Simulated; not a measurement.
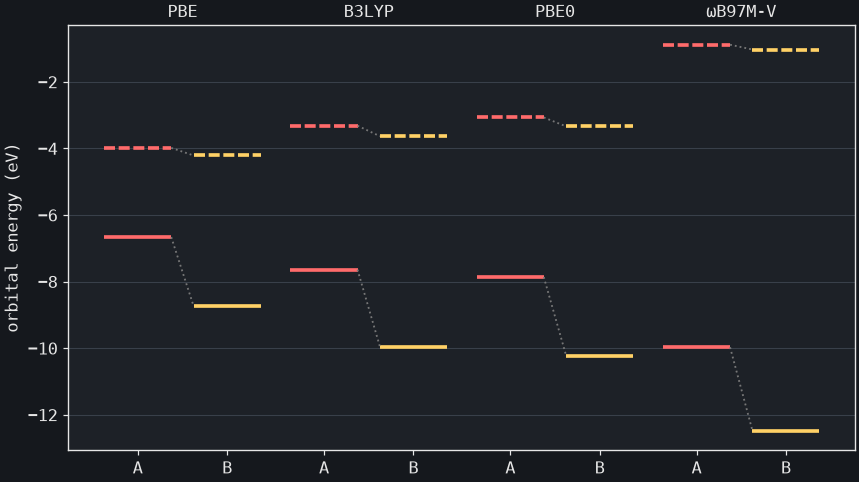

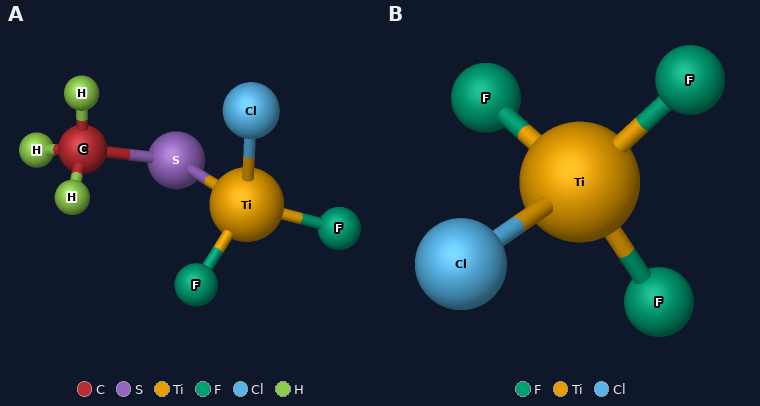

One change: A, CH₃ClF₂STi (SMILES C[S][Ti]([F])([F])[Cl]), becomes B, TiClF₃ (SMILES [F][Ti]([F])([F])[Cl]). CH₃S (bound through S) on Ti is replaced by F. HOMO (solid) and LUMO (dashed) computed in def2-TZVPP at PBE0-D4/def2-TZVP geometries, both minima by their frequencies, gas phase.

What does the change do to HOMO and LUMO?

Answer. PBE: the HOMO falls by 2.07 eV, the LUMO falls by 0.23 eV, and the separation goes from 2.68 to 4.53 eV. B3LYP: the HOMO falls by 2.31 eV, the LUMO falls by 0.31 eV, and the separation goes from 4.32 to 6.32 eV. PBE0: the HOMO falls by 2.36 eV, the LUMO falls by 0.27 eV, and the separation goes from 4.79 to 6.89 eV. ωB97M-V: the HOMO falls by 2.50 eV, the LUMO falls by 0.15 eV, and the separation goes from 9.09 to 11.45 eV.

Do the functionals agree on the effect?

Answer. They agree on the direction for both levels; the HOMO shift lies between −2.50 and −2.07 eV and the LUMO shift between −0.31 and −0.15 eV, while the separations themselves differ by up to 6.9 eV between functionals.

Note: one conformer of each flexible molecule.
